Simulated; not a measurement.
Consider Mo(100).

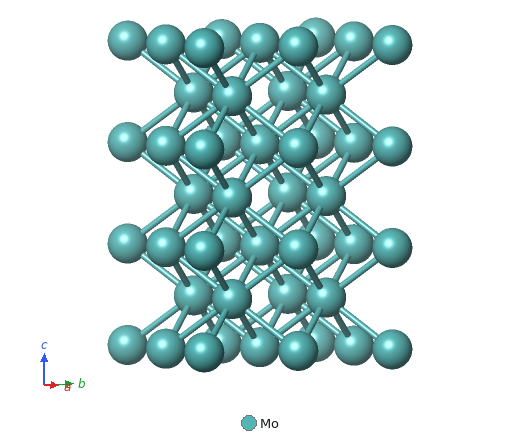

The structure (molybdenum teal). 2×2×1 cells are drawn. Some periodic images of atoms are drawn too.

The cell holds 7 atoms: 7 Mo. Its edges and angles: a = 3.150 Å, b = 3.150 Å, c = 27.450 Å, α = 90.0°, β = 90.0°, γ = 90.0°. Vacuum lies along c.

```
Mo
1.0
     3.15000    0.00000    0.00000
     0.00000    3.15000    0.00000
     0.00000    0.00000   27.45000
Mo
7
Direct
  0.00000 0.00000 0.32787
  0.50000 0.50000 0.38525
  0.00000 0.00000 0.44262
  0.50000 0.50000 0.50000
  0.00000 0.00000 0.55738
  0.50000 0.50000 0.61475
  0.00000 0.00000 0.67213
```

Computed with an electronic-structure code: plane-wave DFT, PBE, built-in PAW. Run with metal Mo, face 100, setting PBE, built-in PAW (420 eV).

Running mean over 1.575 Å of the planar mean; the ramp of the sawtooth is left out.

**Question.** What does the calculation give for the electron's electrostatic potential energy less the Fermi level against z?

In the vacuum the potential turns flat, and its height over the Fermi level, 3.95 eV, is the work function of the face beside that plateau.

The electron's electrostatic potential energy less the Fermi level by z:

```csv
z (Å),electron's electrostatic potential energy less the Fermi level (eV)
4,3.95
6,3.87
8,-2.51
10,-12.5
12,-12.8
14,-12.7
16,-12.8
18,-12.3
20,1.95
22,3.93
24,3.95
```

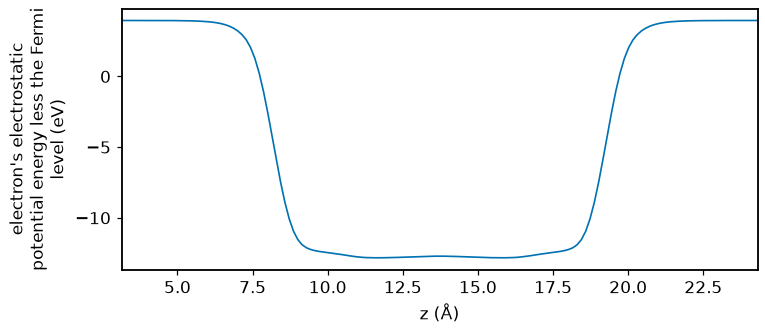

Electron's electrostatic potential energy less the Fermi level against z.

Measured cost of this study's runs, whether or not they are used above (Mo, 7 atoms, k-mesh 13×13×1), all on 2 threads of Arm Neoverse N1, shared host:

| run | level | cutoff | wall time |
| --- | --- | --- | --- |
| SCF | PBE | 420 eV | 75 s |
| SCF | LDA | 420 eV | 77 s |
| SCF | PBEsol | 420 eV | 76 s |
| SCF | RPBE | 420 eV | 79 s |
| SCF | r2SCAN | 500 eV | 2.6 min |
| SCF | PBE | 1800 eV | 13 min |
| SCF | PBE | 1088.5 eV | 5.6 min |
| SCF | LDA | 1088.5 eV | 5.2 min |
| relaxation of atoms | PBE | 420 eV | 4.9 min |
| SCF | PBE, spin-orbit | 420 eV | 9.7 min |

[Logs are printed without paths, hosts, clocks, repeated set-up lines and the standing remarks that a program may print on its own settings, such as how far it seeks lower states.]

[Hosts, paths, dates, database ids (printed as entryN), source tags and the programs' standing remarks are cut or masked in the printed files.]

[Maps of the electrostatic potential energy from the program leave out the sawtooth potential of an applied field or a dipole correction, so their vacuum need not be flat; planar profiles and work functions include it.]
